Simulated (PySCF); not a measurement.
# C3H7FOSi: NMR shifts at several levels of theory, part 2 of 2

PySCF 2.14.0. Atoms count from 0. The steps go on from the part before.

### Step 8. NMR shieldings: OPBE/pcSseg-1

The job: settings as JSON, then the geometry in Å.

```
{"job": {"kind": "nmr", "xc": "OPBE", "basis": "pcSseg-1", "pop": false}, "charge": 0, "multiplicity": 1}
C     -0.409895    -1.303944     0.561317
C     -0.322064    -0.311727    -0.327345
C     -1.020312    -0.310253    -1.654257
F     -1.743622    -1.448167    -1.848747
O      0.387869     0.831203    -0.185529
Si     1.293828     1.293187     1.156341
H      0.111652    -1.273795     1.520710
H     -1.018630    -2.175809     0.324387
H     -1.688937     0.567608    -1.707432
H     -0.268465    -0.206555    -2.457069
H      0.416733     1.395351     2.359119
H      1.857033     2.619610     0.796669
H      2.380773     0.303714     1.412637
```

Method: GIAO OPBE/pcSseg-1 NMR shielding, non-relativistic, gas phase.

The program printed:

```text
coarse grid: 11400 points
cycle   1  E = -582.6854776644  dE =  5.368e-01  |g| = 7.721e-01  |ddm| = 3.205e+00
cycle   2  E = -582.4251170559  dE =  2.604e-01  |g| = 1.398e+00  |ddm| = 1.892e+00
cycle   3  E = -582.7916449445  dE = -3.665e-01  |g| = 1.522e-01  |ddm| = 1.395e+00
cycle   4  E = -582.7951313268  dE = -3.486e-03  |g| = 8.196e-02  |ddm| = 1.730e-01
cycle   5  E = -582.7963153259  dE = -1.184e-03  |g| = 3.749e-02  |ddm| = 9.651e-02
cycle   6  E = -582.7966743193  dE = -3.590e-04  |g| = 8.758e-03  |ddm| = 3.882e-02
cycle   7  E = -582.7966923795  dE = -1.806e-05  |g| = 1.926e-03  |ddm| = 7.578e-03
cycle   8  E = -582.7966930285  dE = -6.490e-07  |g| = 6.626e-04  |ddm| = 1.598e-03
final grid: 105968 points
cycle   9  E = -582.8500035852  dE = -7.839e-05  |g| = 2.767e-02  |ddm| = 5.146e-02
cycle  10  E = -582.8495475890  dE =  4.560e-04  |g| = 5.616e-02  |ddm| = 6.121e-02
cycle  11  E = -582.8501087381  dE = -5.611e-04  |g| = 8.410e-03  |ddm| = 4.823e-02
cycle  12  E = -582.8501257738  dE = -1.704e-05  |g| = 2.378e-03  |ddm| = 8.976e-03
cycle  13  E = -582.8501270877  dE = -1.314e-06  |g| = 5.698e-04  |ddm| = 2.031e-03
cycle  14  E = -582.8501271539  dE = -6.621e-08  |g| = 9.664e-05  |ddm| = 5.342e-04
cycle  15  E = -582.8501271553  dE = -1.396e-09  |g| = 4.114e-05  |ddm| = 9.781e-05
cycle  16  E = -582.8501271557  dE = -3.249e-10  |g| = 6.263e-06  |ddm| = 3.062e-05
converged SCF energy = -582.8501271557

GIAO shielding tensors (ppm)
atom      isotropic    diamagn.    paramagn.     s11        s22        s33       span
  0 C      102.107     257.552    -155.444     19.098    114.599    172.625    153.527
  1 C       29.076     254.734    -225.658    -69.786     57.933     99.082    168.868
  2 C      103.688     242.985    -139.298     77.152     80.028    153.882     76.729
  3 F      416.621     468.750     -52.129    388.678    405.433    455.753     67.075
  4 O      230.848     398.759    -167.912    139.141    237.030    316.371    177.230
  5 Si     393.437     880.616    -487.179    351.825    358.276    470.210    118.385
  6 H       26.883      32.429      -5.546     24.500     25.116     31.034      6.534
  7 H       26.493      30.909      -4.416     24.060     25.934     29.485      5.425
  8 H       26.497      27.780      -1.283     22.599     27.280     29.613      7.014
  9 H       26.491      27.741      -1.251     22.584     27.280     29.608      7.024
 10 H       26.160      29.262      -3.102     23.387     24.416     30.676      7.288
 11 H       26.381      28.663      -2.282     23.136     25.019     30.988      7.853
 12 H       26.130      29.258      -3.128     23.343     24.399     30.647      7.305
```

Run time: 19 s. Hardware: 1 thread of Arm Neoverse V1, shared host; peak memory 0.77 GiB.

This run: δ C1 156.1, C0 83.0, C2 81.4, F3 -260.6, H10 5.01, H7 4.74 ppm (means over like atoms).

### Step 9. Shielding tensors: KT2/pcSseg-1

The job, as its differences from that of step 8:

```diff
@@ -1,2 +1,2 @@
-{"job": {"kind": "nmr", "xc": "OPBE", "basis": "pcSseg-1", "pop": false}, "charge": 0, "multiplicity": 1}
+{"job": {"kind": "nmr", "xc": "KT2", "basis": "pcSseg-1", "pop": false}, "charge": 0, "multiplicity": 1}
 C     -0.409895    -1.303944     0.561317
```

With the program's defaults for keys left out, this is: GIAO KT2/pcSseg-1 NMR shielding, non-relativistic, gas phase.

The program printed:

```text
coarse grid: 11400 points
cycle   1  E = -589.7460286904  dE =  6.028e-01  |g| = 9.049e-01  |ddm| = 3.171e+00
cycle   2  E = -589.3386766803  dE =  4.074e-01  |g| = 1.717e+00  |ddm| = 2.365e+00
cycle   3  E = -589.8808955145  dE = -5.422e-01  |g| = 2.026e-01  |ddm| = 1.834e+00
cycle   4  E = -589.8858243460  dE = -4.929e-03  |g| = 1.363e-01  |ddm| = 2.795e-01
cycle   5  E = -589.8898851265  dE = -4.061e-03  |g| = 3.904e-02  |ddm| = 1.440e-01
cycle   6  E = -589.8902779628  dE = -3.928e-04  |g| = 9.424e-03  |ddm| = 4.191e-02
cycle   7  E = -589.8902989743  dE = -2.101e-05  |g| = 2.234e-03  |ddm| = 9.274e-03
cycle   8  E = -589.8902998249  dE = -8.506e-07  |g| = 8.931e-04  |ddm| = 2.096e-03
final grid: 105968 points
cycle   9  E = -589.9965330197  dE = -1.686e-04  |g| = 2.751e-02  |ddm| = 4.908e-02
cycle  10  E = -589.9962247271  dE =  3.083e-04  |g| = 4.982e-02  |ddm| = 5.584e-02
cycle  11  E = -589.9966358007  dE = -4.111e-04  |g| = 7.521e-03  |ddm| = 4.222e-02
cycle  12  E = -589.9966479998  dE = -1.220e-05  |g| = 2.889e-03  |ddm| = 9.052e-03
cycle  13  E = -589.9966498967  dE = -1.897e-06  |g| = 3.721e-04  |ddm| = 2.453e-03
cycle  14  E = -589.9966499307  dE = -3.402e-08  |g| = 6.027e-05  |ddm| = 4.170e-04
cycle  15  E = -589.9966499313  dE = -5.739e-10  |g| = 2.249e-05  |ddm| = 6.596e-05
converged SCF energy = -589.9966499313

GIAO shielding tensors (ppm)
atom      isotropic    diamagn.    paramagn.     s11        s22        s33       span
  0 C      104.243     258.244    -154.001     24.474    118.079    170.174    145.700
  1 C       25.925     255.541    -229.616    -71.053     54.635     94.194    165.247
  2 C      101.037     243.728    -142.691     74.805     76.546    151.760     76.955
  3 F      416.914     470.376     -53.462    381.261    409.701    459.781     78.520
  4 O      230.540     400.254    -169.714    138.112    240.791    312.716    174.605
  5 Si     395.460     882.285    -486.826    352.452    355.550    478.377    125.924
  6 H       26.986      32.538      -5.552     24.616     25.175     31.166      6.550
  7 H       26.690      30.942      -4.252     24.092     26.403     29.575      5.483
  8 H       26.469      27.956      -1.487     22.679     27.216     29.510      6.831
  9 H       26.463      27.909      -1.446     22.664     27.220     29.506      6.842
 10 H       26.088      29.352      -3.264     23.327     24.300     30.636      7.309
 11 H       26.325      28.627      -2.302     23.070     24.944     30.961      7.891
 12 H       26.059      29.346      -3.287     23.286     24.280     30.611      7.325
```

It took 18 s on 1 thread of Arm Neoverse V1, shared host; peak memory 0.77 GiB.

Key values: δ C1 157.3, C2 82.2, C0 79.0, F3 -278.3, H10 5.02, H8 4.71 ppm (means over like atoms).

### Step 10. Shielding tensors: KT3/pcSseg-1

The job, as its differences from that of step 9:

```diff
@@ -1,2 +1,2 @@
-{"job": {"kind": "nmr", "xc": "KT2", "basis": "pcSseg-1", "pop": false}, "charge": 0, "multiplicity": 1}
+{"job": {"kind": "nmr", "xc": "KT3", "basis": "pcSseg-1", "pop": false}, "charge": 0, "multiplicity": 1}
 C     -0.409895    -1.303944     0.561317
```

Level: GIAO KT3/pcSseg-1 NMR shielding, non-relativistic, gas phase.

The program printed:

```text
coarse grid: 11400 points
cycle   1  E = -589.1721960804  dE =  5.807e-01  |g| = 9.130e-01  |ddm| = 3.192e+00
cycle   2  E = -588.7819770916  dE =  3.902e-01  |g| = 1.691e+00  |ddm| = 2.354e+00
cycle   3  E = -589.3113773963  dE = -5.294e-01  |g| = 1.969e-01  |ddm| = 1.818e+00
cycle   4  E = -589.3161472060  dE = -4.770e-03  |g| = 1.299e-01  |ddm| = 2.616e-01
cycle   5  E = -589.3197035990  dE = -3.556e-03  |g| = 4.244e-02  |ddm| = 1.404e-01
cycle   6  E = -589.3201734088  dE = -4.698e-04  |g| = 9.602e-03  |ddm| = 4.479e-02
cycle   7  E = -589.3201949667  dE = -2.156e-05  |g| = 2.407e-03  |ddm| = 9.115e-03
cycle   8  E = -589.3201959888  dE = -1.022e-06  |g| = 8.291e-04  |ddm| = 2.121e-03
final grid: 105968 points
cycle   9  E = -589.4145037721  dE = -1.457e-04  |g| = 2.956e-02  |ddm| = 5.240e-02
cycle  10  E = -589.4140950177  dE =  4.088e-04  |g| = 5.575e-02  |ddm| = 6.221e-02
cycle  11  E = -589.4146065907  dE = -5.116e-04  |g| = 9.221e-03  |ddm| = 4.918e-02
cycle  12  E = -589.4146262765  dE = -1.969e-05  |g| = 2.896e-03  |ddm| = 1.043e-02
cycle  13  E = -589.4146281920  dE = -1.916e-06  |g| = 3.114e-04  |ddm| = 2.377e-03
cycle  14  E = -589.4146282111  dE = -1.903e-08  |g| = 1.190e-04  |ddm| = 3.330e-04
cycle  15  E = -589.4146282136  dE = -2.547e-09  |g| = 3.273e-05  |ddm| = 1.018e-04
cycle  16  E = -589.4146282139  dE = -2.624e-10  |g| = 6.577e-06  |ddm| = 3.311e-05
converged SCF energy = -589.4146282139

GIAO shielding tensors (ppm)
atom      isotropic    diamagn.    paramagn.     s11        s22        s33       span
  0 C      103.692     257.573    -153.880     24.002    117.486    169.589    145.587
  1 C       28.143     254.902    -226.759    -68.178     56.530     96.077    164.255
  2 C      101.368     243.498    -142.130     75.348     77.507    151.248     75.900
  3 F      412.742     470.457     -57.715    379.142    409.125    449.958     70.816
  4 O      230.164     400.227    -170.064    141.189    238.734    310.569    169.381
  5 Si     403.400     881.597    -478.197    363.288    368.405    478.507    115.219
  6 H       27.158      32.852      -5.693     24.853     25.347     31.274      6.420
  7 H       26.808      31.132      -4.323     24.240     26.430     29.755      5.514
  8 H       26.647      28.137      -1.490     22.891     27.386     29.663      6.772
  9 H       26.641      28.087      -1.445     22.876     27.390     29.659      6.783
 10 H       26.434      29.623      -3.189     23.705     24.672     30.924      7.219
 11 H       26.669      28.894      -2.225     23.441     25.283     31.284      7.842
 12 H       26.405      29.615      -3.210     23.659     24.659     30.897      7.238
```

It took 19 s on 1 thread of Arm Neoverse V1, shared host; peak memory 0.77 GiB.

This run: δ C1 154.2, C2 80.9, C0 78.6, F3 -263.3, H10 4.82, H8 4.68 ppm (means over like atoms).

### Step 11. Shielding tensors: B97-D/pcSseg-1

The job, as its differences from that of step 10:

```diff
@@ -1,2 +1,2 @@
-{"job": {"kind": "nmr", "xc": "KT3", "basis": "pcSseg-1", "pop": false}, "charge": 0, "multiplicity": 1}
+{"job": {"kind": "nmr", "xc": "B97-D", "basis": "pcSseg-1", "pop": false}, "charge": 0, "multiplicity": 1}
 C     -0.409895    -1.303944     0.561317
```

With the program's defaults for keys left out, this is: GIAO B97-D/pcSseg-1 NMR shielding, non-relativistic, gas phase.

The program printed:

```text
coarse grid: 11400 points
cycle   1  E = -582.6710849899  dE =  5.477e-01  |g| = 8.784e-01  |ddm| = 3.218e+00
cycle   2  E = -582.2994898597  dE =  3.716e-01  |g| = 1.655e+00  |ddm| = 2.178e+00
cycle   3  E = -582.8002731547  dE = -5.008e-01  |g| = 1.913e-01  |ddm| = 1.670e+00
cycle   4  E = -582.8048960948  dE = -4.623e-03  |g| = 1.219e-01  |ddm| = 2.437e-01
cycle   5  E = -582.8079723087  dE = -3.076e-03  |g| = 4.163e-02  |ddm| = 1.291e-01
cycle   6  E = -582.8084144000  dE = -4.421e-04  |g| = 9.586e-03  |ddm| = 4.259e-02
cycle   7  E = -582.8084360207  dE = -2.162e-05  |g| = 2.221e-03  |ddm| = 8.896e-03
cycle   8  E = -582.8084367808  dE = -7.601e-07  |g| = 9.293e-04  |ddm| = 1.916e-03
final grid: 105968 points
cycle   9  E = -582.8558764229  dE = -5.539e-05  |g| = 1.945e-02  |ddm| = 3.626e-02
cycle  10  E = -582.8557435918  dE =  1.328e-04  |g| = 3.473e-02  |ddm| = 3.665e-02
cycle  11  E = -582.8559273274  dE = -1.837e-04  |g| = 3.656e-03  |ddm| = 2.611e-02
cycle  12  E = -582.8559298665  dE = -2.539e-06  |g| = 1.849e-03  |ddm| = 4.521e-03
cycle  13  E = -582.8559306690  dE = -8.025e-07  |g| = 2.259e-04  |ddm| = 1.564e-03
cycle  14  E = -582.8559306806  dE = -1.157e-08  |g| = 5.493e-05  |ddm| = 2.456e-04
cycle  15  E = -582.8559306811  dE = -4.679e-10  |g| = 2.699e-05  |ddm| = 5.827e-05
converged SCF energy = -582.8559306811

GIAO shielding tensors (ppm)
atom      isotropic    diamagn.    paramagn.     s11        s22        s33       span
  0 C       96.888     257.488    -160.600     13.922    110.326    166.416    152.494
  1 C       19.186     254.958    -235.773    -82.423     48.363     91.617    174.040
  2 C       95.679     242.686    -147.007     68.815     71.048    147.174     78.359
  3 F      417.347     469.824     -52.476    388.340    406.663    457.040     68.700
  4 O      228.517     400.300    -171.784    139.712    232.011    313.827    174.115
  5 Si     386.552     880.267    -493.715    346.951    352.578    460.129    113.178
  6 H       27.195      32.836      -5.641     24.889     25.458     31.237      6.347
  7 H       26.837      31.097      -4.260     24.392     26.377     29.741      5.349
  8 H       26.638      28.047      -1.409     22.843     27.421     29.651      6.808
  9 H       26.633      27.999      -1.367     22.827     27.421     29.649      6.822
 10 H       26.497      29.659      -3.162     23.756     24.767     30.968      7.212
 11 H       26.733      28.921      -2.188     23.470     25.367     31.362      7.891
 12 H       26.468      29.652      -3.184     23.711     24.751     30.942      7.231
```

It took 18 s on 1 thread of Arm Neoverse V1, shared host; peak memory 0.77 GiB.

This run: δ C1 160.0, C2 83.5, C0 82.3, F3 -262.6, H10 4.84, H8 4.77 ppm (means over like atoms).

### Step 12. NMR shieldings: B3LYP/pcSseg-1

The job, as its differences from that of step 11:

```diff
@@ -1,2 +1,2 @@
-{"job": {"kind": "nmr", "xc": "B97-D", "basis": "pcSseg-1", "pop": false}, "charge": 0, "multiplicity": 1}
+{"job": {"kind": "nmr", "xc": "B3LYP", "basis": "pcSseg-1", "pop": false}, "charge": 0, "multiplicity": 1}
 C     -0.409895    -1.303944     0.561317
```

With the program's defaults for keys left out, this is: GIAO B3LYP/pcSseg-1 NMR shielding, non-relativistic, gas phase.

The program printed:

```text
coarse grid: 11400 points
cycle   1  E = -582.9115121936  dE =  5.989e-01  |g| = 7.946e-01  |ddm| = 3.166e+00
cycle   2  E = -582.7589843154  dE =  1.525e-01  |g| = 1.229e+00  |ddm| = 1.474e+00
cycle   3  E = -583.0178706579  dE = -2.589e-01  |g| = 1.108e-01  |ddm| = 9.799e-01
cycle   4  E = -583.0195710031  dE = -1.700e-03  |g| = 6.135e-02  |ddm| = 1.238e-01
cycle   5  E = -583.0203279510  dE = -7.569e-04  |g| = 1.924e-02  |ddm| = 5.862e-02
cycle   6  E = -583.0204107775  dE = -8.283e-05  |g| = 4.333e-03  |ddm| = 1.824e-02
cycle   7  E = -583.0204151234  dE = -4.346e-06  |g| = 5.459e-04  |ddm| = 3.803e-03
final grid: 105968 points
cycle   8  E = -583.0772425745  dE = -2.313e-05  |g| = 5.664e-03  |ddm| = 1.760e-02
cycle   9  E = -583.0772363250  dE =  6.249e-06  |g| = 8.307e-03  |ddm| = 8.936e-03
cycle  10  E = -583.0772487504  dE = -1.243e-05  |g| = 8.705e-04  |ddm| = 5.425e-03
cycle  11  E = -583.0772488927  dE = -1.424e-07  |g| = 2.566e-04  |ddm| = 9.085e-04
cycle  12  E = -583.0772489026  dE = -9.852e-09  |g| = 1.168e-04  |ddm| = 2.622e-04
cycle  13  E = -583.0772489052  dE = -2.591e-09  |g| = 2.579e-05  |ddm| = 1.017e-04
cycle  14  E = -583.0772489053  dE = -1.633e-10  |g| = 6.843e-06  |ddm| = 2.852e-05
converged SCF energy = -583.0772489053

GIAO shielding tensors (ppm)
atom      isotropic    diamagn.    paramagn.     s11        s22        s33       span
  0 C       92.156     257.429    -165.273      1.247    108.176    167.046    165.799
  1 C       12.398     254.121    -241.723   -100.040     44.894     92.339    192.380
  2 C       95.393     241.839    -146.445     68.427     70.360    147.393     78.966
  3 F      426.346     470.303     -43.957    397.299    413.747    467.992     70.693
  4 O      232.873     400.826    -167.953    144.546    235.512    318.561    174.015
  5 Si     378.300     879.224    -500.923    338.766    343.519    452.616    113.850
  6 H       27.097      32.736      -5.638     24.753     25.219     31.320      6.567
  7 H       26.736      30.914      -4.178     24.219     26.231     29.759      5.540
  8 H       26.694      27.938      -1.244     22.836     27.509     29.737      6.901
  9 H       26.688      27.894      -1.206     22.816     27.512     29.736      6.919
 10 H       26.515      29.521      -3.006     23.745     24.779     31.020      7.275
 11 H       26.704      28.779      -2.076     23.387     25.288     31.436      8.049
 12 H       26.488      29.517      -3.029     23.704     24.766     30.994      7.290
```

Run time: 11 s. Hardware: 1 thread of Arm Neoverse V1, shared host; peak memory 0.76 GiB.

In short: δ C1 166.8, C0 87.1, C2 83.8, F3 -254.4, H10 4.81, H8 4.69 ppm (means over like atoms).

### Step 13. Comparing the runs: NMR shifts

Shifts (ppm) of some atoms, chosen among heavy atoms and hydrogens apart, means over like atoms, with basis size and wall time:

```csv
run,C1,C0,C2,H7,H10,F3,O4,functions,time
HF/pcSseg-1,163.7,89.5,73.9,4.90,4.46,-210.1,61.9,144,5.7 s
LDA/pcSseg-1,170.6,88.4,88.3,4.68,5.32,-286.1,117.6,144,15 s
PBE/pcSseg-1,164.5,84.8,85.3,4.62,5.07,-272.4,110.1,144,18 s
BLYP/pcSseg-1,166.2,84.1,86.3,4.52,4.93,-268.7,112.9,144,18 s
BP86/pcSseg-1,164.8,85.0,85.3,4.62,5.04,-273.7,107.7,144,18 s
OPBE/pcSseg-1,156.1,83.0,81.4,4.74,5.01,-260.6,101.2,144,19 s
KT2/pcSseg-1,157.3,79.0,82.2,4.49,5.02,-278.3,100.1,144,18 s
KT3/pcSseg-1,154.2,78.6,80.9,4.51,4.82,-263.3,98.9,144,19 s
B97-D/pcSseg-1,160.0,82.3,83.5,4.57,4.84,-262.6,101.9,144,18 s
B3LYP/pcSseg-1,166.8,87.1,83.8,4.65,4.81,-254.4,101.2,144,11 s
```

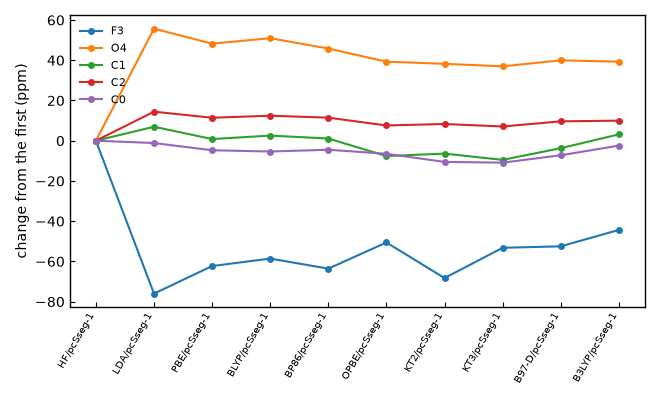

How five of the tabulated atoms move from run to run.

### Step 14. What came out

What follows sums up all 2 parts.

| quantity | value |
| --- | --- |
| rotational constants (main isotopes) | 8.58, 1.35, 1.19 GHz |
| ¹³C shifts against TMS (HF/pcSseg-1) | 163.7, 89.5, 73.9 ppm |
| ¹H shifts against TMS (HF/pcSseg-1, means over atoms taken as alike) | 4.90, 4.49, 4.46, 4.44 ppm |
| ¹⁹F shifts against CFCl3 (HF/pcSseg-1) | -210.1 ppm |
| ¹⁷O shifts against H2O (HF/pcSseg-1) | 61.9 ppm |
| ²⁹Si shifts against TMS (HF/pcSseg-1) | -39.0 ppm |
| range of the shift of F3 | -286.1 to -210.1 ppm |

Single values in the summary come from the first run of each kind that ended normally (HF/pcSseg-1), which need not be the best level. Over 28 steps the energy fell by 0.325 eV; of the close pairs, O4–Si5 changed most, 1.634 to 1.684 Å. C1 (alkene carbon bearing oxygen) lies farthest downfield among carbon, at 163.7 ppm; an sp2 carbon further deshielded by the attached heteroatom. At HF/pcSseg-1: Shielding is most anisotropic at C1 (span 218 ppm, paramagnetic term -225 ppm). In ppm, F3 moves most: its shift spreads over 76.0 ppm, from -286.1 (LDA/pcSseg-1) to -210.1 (HF/pcSseg-1).
